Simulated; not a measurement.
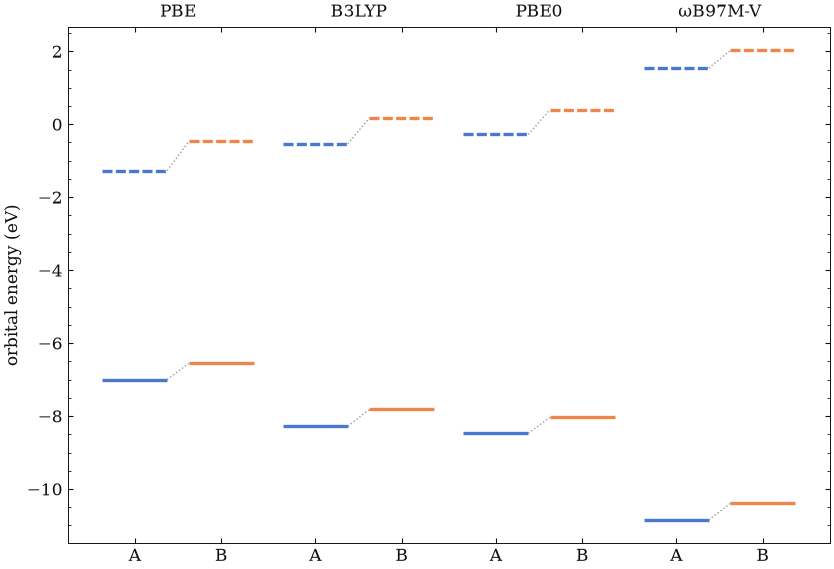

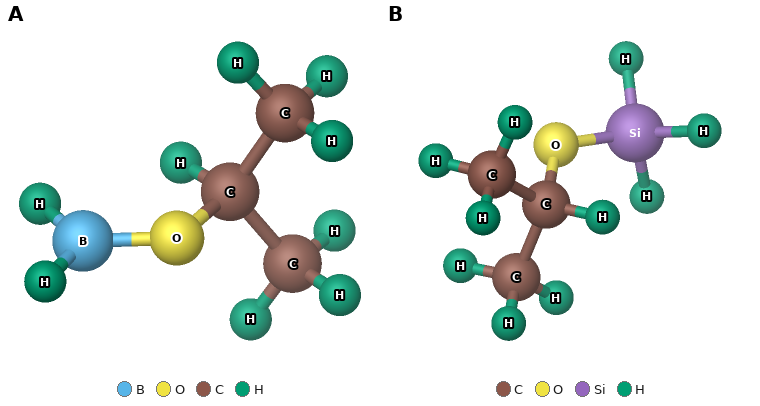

One change: A, C₃H₉BO (SMILES BOC(C)C), becomes B, C₃H₁₀OSi (SMILES CC(C)O[SiH3]). BH₂ on O is replaced by SiH₃. HOMO (solid) and LUMO (dashed) computed in def2-TZVPP at PBE0-D4/def2-TZVP geometries, both minima by their frequencies, gas phase. Empty levels above zero depend strongly on the basis.

**What does the change do to HOMO and LUMO?**

PBE: the HOMO rises by 0.45 eV, the LUMO rises by 0.80 eV, and the separation goes from 5.73 to 6.08 eV. B3LYP: the HOMO rises by 0.46 eV, the LUMO rises by 0.71 eV, and the separation goes from 7.74 to 7.99 eV. PBE0: the HOMO rises by 0.44 eV, the LUMO rises by 0.68 eV, and the separation goes from 8.19 to 8.43 eV. ωB97M-V: the HOMO rises by 0.45 eV, the LUMO rises by 0.49 eV, and the separation goes from 12.38 to 12.42 eV.

**Do the functionals agree on the effect?**

They agree on the direction for both levels; the HOMO shift lies between 0.44 and 0.46 eV and the LUMO shift between 0.49 and 0.80 eV, while the separations themselves differ by up to 6.7 eV between functionals.

Known limits of this run: one conformer of each flexible molecule.
